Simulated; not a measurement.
# A thicker film of NaF (110) from two thinner ones

In a field along its normal an insulating film takes a dipole p. Written as a length, p/(ε₀AE), it should grow by 1 − 1/ε for each ångström added.

Set-up. Plane waves with PAW datasets (the program's set soft_2), PBEsol; rocksalt films relaxed at a bulk in-plane lattice constant near the measured one, then held in weak fields of both signs with a dipole correction (A is the cell's area, E the outer field).

```tsv
run	distance between the outer atoms (Å)	p/(ε₀AE) (Å)
5 units	6.426	4.240
8 units	11.336	6.557
12 units	17.882	?
```

**Question.** What value belongs in the row marked “?”, and how far can the other rows tell?

Two rows fix a line: slope = (6.557 − 4.240) / (11.336 − 6.426) = 0.4719, intercept 1.2076. That slope means ε = 1/(1 − 0.4719) = 1.89. At 17.882 it gives 0.4719 × 17.882 + 1.2076 = 9.646 Å, beyond the rows fitted. Rounding of the rows alone allows about ±0.003 Å there; two rows can't show whether the line holds.

The run itself gives 9.648 Å: a miss of +0.002 Å, or 0.0 % of the value. The length is met to within 1 %, though ε is more sensitive than the length: the two thickest films give ε = 1.89.

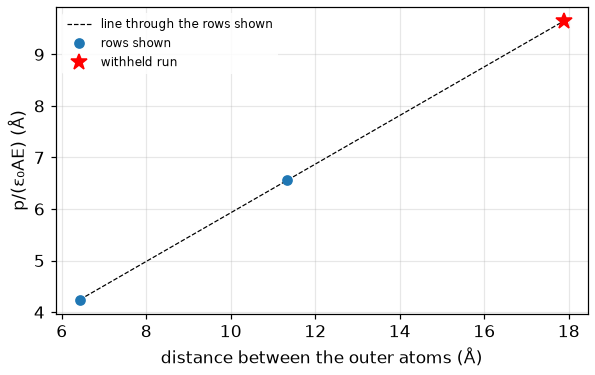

The fit and the withheld run.

**Limits.** This is the electronic response alone. A unit is one step of the cut along the normal (a plane, a pair of planes or a cell), and the layers relax along it, away from their bulk spacing where the functional's lattice constant differs from the one held.

Measured cost of this study's runs, whether or not they are used above (PBEsol, NaF, k-mesh 8×6×1, cutoff 420 eV), all on 4 threads of Arm Neoverse V1, shared host:

| run | atoms | runs | wall time |
| --- | --- | --- | --- |
| relaxation of atoms | 10 | 3 | 27 to 35 s each |
| SCF | 10 | 3 | 11 to 13 s each |
| relaxation of atoms | 16 | 1 | 77 s |
| SCF | 16 | 3 | 26 to 29 s each |
| relaxation of atoms | 24 | 3 | 2.4 to 2.9 min each |
| SCF and DOS | 24 | 1 | 65 s |
| SCF | 24 | 2 | 69 to 70 s each |

[Logs are printed without paths, hosts, clocks, repeated set-up lines and the standing remarks that a program may print on its own settings, such as how far it seeks lower states.]
